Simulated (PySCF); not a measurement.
## EPR calculation of Si₃PH₄OF₃

The run: EPR calculation of Si₃PH₄OF₃, multiplicity 3, SMILES F[Si](F)(F)O[Si]P[SiH3]. Method and program: UKS B3LYP, IGLO-III on F O P Si, pcH-1 on H, non-relativistic, mean-field spin-orbit, GIAO (PySCF 2.14.0).

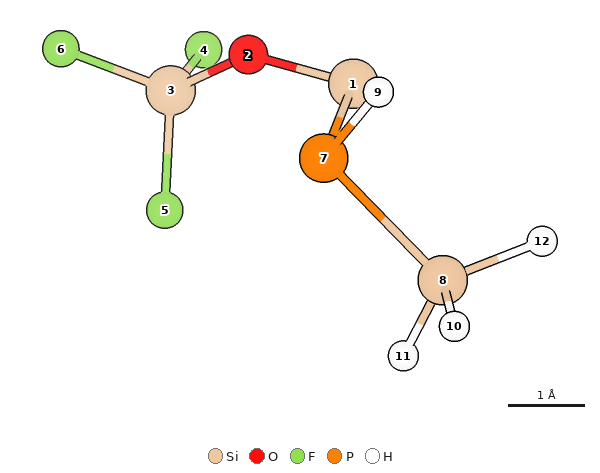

**Figure 1.** The structure (ball-and-stick view, seen at a tilt; atoms are numbered from 1 in the order of the input). Bond lengths as drawn: F–Si 1.59 Å, H–P 1.43 Å, H–Si 1.49 Å, O–Si 1.61 to 1.69 Å and P–Si 2.25 to 2.27 Å.

### Input
```
{"job": {"kind": "epr"}, "charge": 0, "multiplicity": 3}
Si    -0.573110     1.064530     0.220750
O     -1.693962     0.507567    -0.909049
Si    -1.898769    -0.142658    -2.369894
F     -2.087823     0.983789    -3.480545
F     -0.645849    -1.033456    -2.793904
F     -3.195022    -1.066594    -2.384143
P      0.004746    -0.461312     1.769281
Si     2.242304    -0.077890     1.755066
H     -0.293287     0.270955     2.960226
H      2.832264    -0.761924     2.946230
H      2.763150    -0.684983     0.497343
H      2.583725     1.374353     1.805494
```

The first line tells a small driver script what to run in PySCF; the rest is the geometry in Å.

Launch command:
```bash
OMP_NUM_THREADS=1 python <driver script> task.json out
```

### Log
```
UKS, coarse grid
  cycle   1  E = -1587.27298874  |g| = 8.75e-01
  cycle   2  E = -1586.77292850  |g| = 1.49e+00
  cycle   3  E = -1587.49202693  |g| = 1.92e-01
  cycle   4  E = -1587.50436934  |g| = 8.30e-02
  cycle   5  E = -1587.50647427  |g| = 1.30e-02
  cycle   6  E = -1587.50655870  |g| = 4.58e-03
  cycle   7  E = -1587.50657328  |g| = 2.08e-03
  cycle   8  E = -1587.50657757  |g| = 1.16e-03
  cycle   9  E = -1587.50658035  |g| = 3.29e-04
UKS, final grid
  cycle   1  E = -1587.50679897  |g| = 4.01e-04
  cycle   2  E = -1587.50679891  |g| = 6.29e-04
  cycle   3  E = -1587.50679907  |g| = 1.02e-04
  cycle   4  E = -1587.50679907  |g| = 3.09e-05
  cycle   5  E = -1587.50679908  |g| = 2.03e-05
E = -1587.50679908 Eh   <S^2> = 2.0058 (exact 2.0000)
g shifts (ppm)      1          2          3
  rmc          -158       -158       -158
  gc             29         27         34
  oz_so       -1979         16       1301
  total       -2108       -115       1176
hyperfine (MHz)  atom isotope    a_iso     a_fc   dipolar eigenvalues
    0  29Si    -448.42    -449.94    -74.45      0.93     73.52
    1   17O     -32.02     -31.98     -8.50     -1.31      9.82
    2  29Si     -12.22     -12.25     -1.92      0.64      1.28
    3   19F      -1.47      -1.46     -0.77     -0.34      1.11
    4   19F       1.05       1.04     -2.33     -0.15      2.48
    5   19F       5.76       5.77     -3.27     -2.86      6.12
    6   31P     -28.90     -28.24    -74.05    -68.11    142.15
    7  29Si     -24.62     -24.64     -1.91      0.76      1.15
    8    1H      32.26      32.23     -5.07      0.69      4.38
    9    1H      15.09      15.09     -1.17     -0.63      1.80
   10    1H      -1.03      -1.03     -1.86     -0.66      2.53
   11    1H       3.08       3.07     -1.77     -0.97      2.74
zero-field splitting (cm-1)  D = -0.6077  E = -0.0238  (spin-spin 0.1320, spin-orbit -0.7306)
```

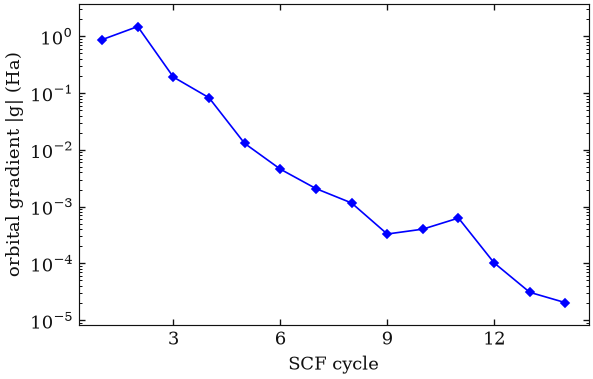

**Figure 2.** Convergence of the self-consistent field: orbital gradient |g| against the SCF cycle. All cycles printed in the log are drawn one after another.

### Results in brief

```json
{"quantity": "outcome", "value": "converged"}
{"quantity": "total energy", "value": "−1587.506799 hartree"}
{"quantity": "⟨S²⟩", "value": "2.006"}
{"quantity": "isotropic g", "value": "2.0020"}
{"quantity": "hardware", "value": "1 CPU thread, shared host"}
{"quantity": "wall time", "value": "2.4 min"}
{"quantity": "peak memory", "value": "1.4 GiB"}
```

Hardware: one thread of Intel Xeon 6975P-C. The machine was shared with other jobs.
